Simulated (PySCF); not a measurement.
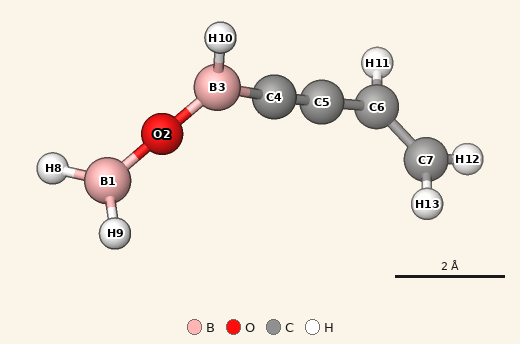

The structure (ball-and-stick view, seen at a tilt; atoms are numbered from 1 in the order of the input). Bond lengths as drawn: B–C 1.52 Å, B–H 1.21 Å, B–O 1.33 to 1.34 Å, C–C 1.22 to 1.42 Å and C–H 1.09 to 1.10 Å.

Core-level calculation of C$_{4}$H$_{6}$B$_{2}$O

System: C$_{4}$H$_{6}$B$_{2}$O, SMILES BOBC#CC=C.
Method: delta-SCF UKS SCAN, pcX-2 on the ionised atom, pcseg-1 elsewhere, non-relativistic (PySCF 2.14.0).

It belongs to a series of runs on one base structure; here: no relativity. Figures and captions count atoms from 1; the log counts them from 0 in places.

Input file
```
{"job": {"kind": "xps", "x2c": false}, "charge": 0, "multiplicity": 1}
B      3.140281     1.538769     0.360363
O      2.278190     0.604824     0.758492
B      1.402052    -0.331836     1.146111
C      0.123346    -0.575484     0.352573
C     -0.921601    -0.810481    -0.239299
C     -2.124986    -1.109341    -0.930311
C     -3.173081    -0.278108    -1.028625
H      4.023112     1.222496    -0.404821
H      3.012584     2.666292     0.781441
H      1.654086    -0.974408     2.139203
H     -2.174269    -2.102972    -1.392582
H     -4.075464    -0.583637    -1.562506
H     -3.159310     0.716252    -0.575882
```

The first line tells a small driver script what to run in PySCF; the rest is the geometry in Å.

Run on 1 CPU thread, shared host.

Launched with:
```bash
OMP_NUM_THREADS=1 python <driver script> task.json out
```

Log
```
ground state, core basis on atom 0 (B), 159 functions
  cycle   1  E = -280.66834269  |g| = 6.45e-01
  cycle   2  E = -280.41019698  |g| = 1.29e+00
  cycle   3  E = -280.73898899  |g| = 2.78e-01
  cycle   4  E = -280.75700851  |g| = 1.08e-01
  cycle   5  E = -280.75905596  |g| = 6.85e-02
  cycle   6  E = -280.76029187  |g| = 8.37e-03
  cycle   7  E = -280.76030751  |g| = 4.28e-03
  cycle   8  E = -280.76031050  |g| = 1.98e-03
  cycle   9  E = -280.76031228  |g| = 9.09e-04
  cycle  10  E = -280.76031183  |g| = 1.07e-04
  E(ground) = -280.77443907 Eh
hole in B 1s of atom 0
[... 149 cycles left out ...]
  cycle   5  E = -270.08144418  |g| = 1.79e-01
  cycle   6  E = -270.08735414  |g| = 1.49e-01
  cycle   7  E = -270.09825130  |g| = 3.44e-02
  cycle   8  E = -270.09878090  |g| = 1.31e-02
  cycle   9  E = -270.09889042  |g| = 4.09e-03
  cycle  10  E = -270.09892286  |g| = 2.66e-03
  cycle  11  E = -270.09894544  |g| = 1.76e-03
  cycle  12  E = -270.09895459  |g| = 1.06e-03
  cycle  13  E = -270.09895806  |g| = 6.16e-04
  cycle  14  E = -270.09895853  |g| = 4.40e-04
  E(ion) = -270.11155250 Eh   <S^2> = 0.8032   hole on atom = 1.000   binding energy = 290.302 eV
```

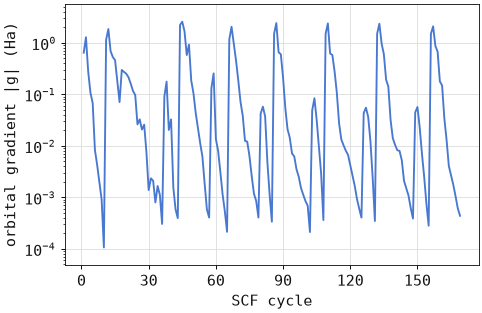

Convergence of the self-consistent field: orbital gradient |g| against the SCF cycle. All cycles printed in the log are drawn one after another.

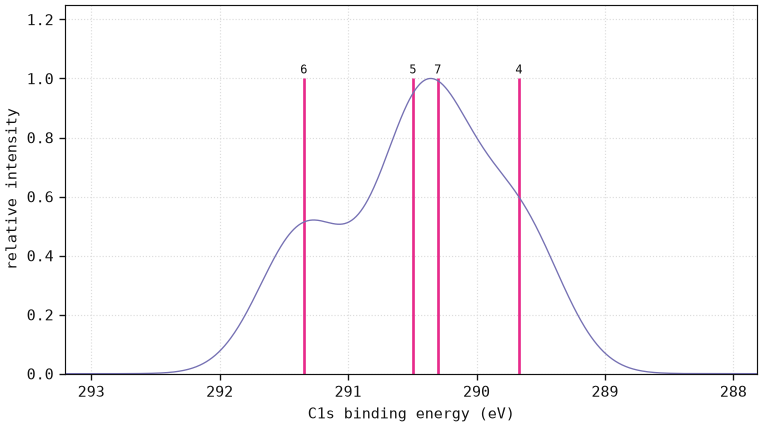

C1s binding energies by ΔSCF of the atoms computed, labelled by atom number, with a Gaussian envelope of 0.8 eV full width. They run from 289.67 eV (atom 4) to 291.35 eV (atom 6).

Results in brief

```tsv
quantity	value
outcome	converged
wall time	54 s
peak memory	0.6 GiB
```

Notes

The core-hole state is spin-contaminated.

Hardware: one thread of Arm Neoverse V2. The machine was shared with other jobs.
